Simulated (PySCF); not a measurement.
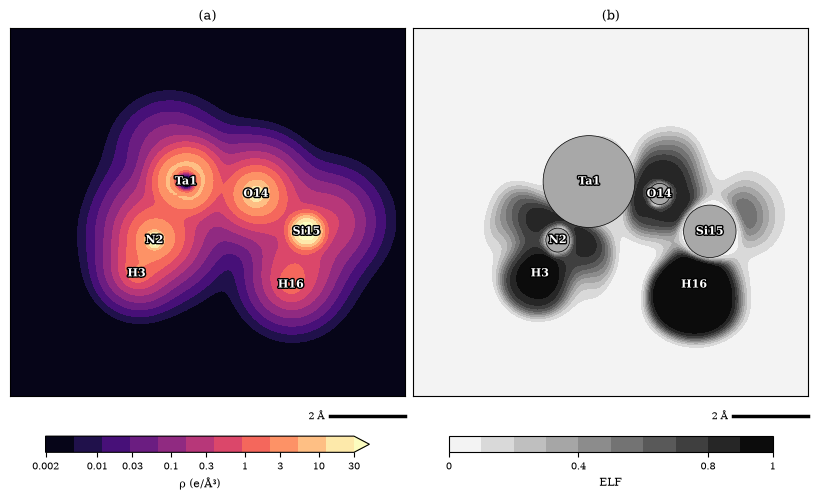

H10NO3Si3Ta (Ta(NH)(OSiH3)3). (a) electron density; (b) electron localisation function on the plane of atoms N2, Ta1 and O14. Grey discs cover the atomic cores in the ELF map.

Geometry: PBE0-D3(BJ)/def2-SVP; core potentials replace the inner electrons of Ta.

All numbers below come from PBE0/def2-SVPD, SCF density, gas phase, scalar-relativistic core potentials on the heavy atoms (PySCF 2.14.0).

```xyz
18

Ta   -0.0164   -0.0228    0.0895
N     0.3296   -0.2340    1.8122
H     0.5328   -0.3493    2.7964
O     1.3860   -0.8479   -0.9187
Si    2.8520   -1.6271   -1.0740
H     2.9449   -2.7423   -0.0859
H     3.9623   -0.6585   -0.8334
H     2.9623   -2.1743   -2.4570
O    -0.0909    1.8512   -0.2859
Si    0.0244    3.4821    0.0365
H     0.2193    3.7023    1.5002
H    -1.2294    4.1567   -0.4089
H     1.1850    4.0476   -0.7121
O    -1.6966   -0.8570   -0.2855
Si   -3.0522   -1.7324    0.1359
H    -3.1079   -1.9050    1.6180
H    -2.9944   -3.0707   -0.5213
H    -4.2672   -1.0017   -0.3282
```

Question: What does the map show?

Answer: Atoms in the plane: Ta, N, H, O and Si. Si–O (1.67 Å): ρ is about 1 e/Å³ halfway; the ELF peaks at about 0.85 between the atoms (a polar covalent bond). Ta–N (1.77 Å): ρ at the midpoint is about 1.4 e/Å³; the ELF peaks at about 0.80 in the valence shell of N, 0.6 Å from its nucleus, and drops to about 0.30 between the two atoms. Ta–O (1.91 Å): ρ at the midpoint is about 0.96 e/Å³; the ELF peaks at about 0.85 in the valence shell of O, 0.6 Å from its nucleus, and drops to about 0.20 between the two atoms. N–H (1.01 Å): the density is about 2.8 e/Å³ at the midpoint; the ELF climbs to about 1 towards the hydrogen, as it does in any bond to H: a covalent bond by its length. Si–H (1.49 Å): ρ is about 0.77 e/Å³ halfway; the ELF climbs to about 1 towards the hydrogen.

The TDDFT PBE0/def2-SVPD run behind this (18 atoms in its input) took 4.4 min (wall time) on one thread of AMD EPYC, with a peak memory of 1.4 GiB. The host was shared with other jobs.
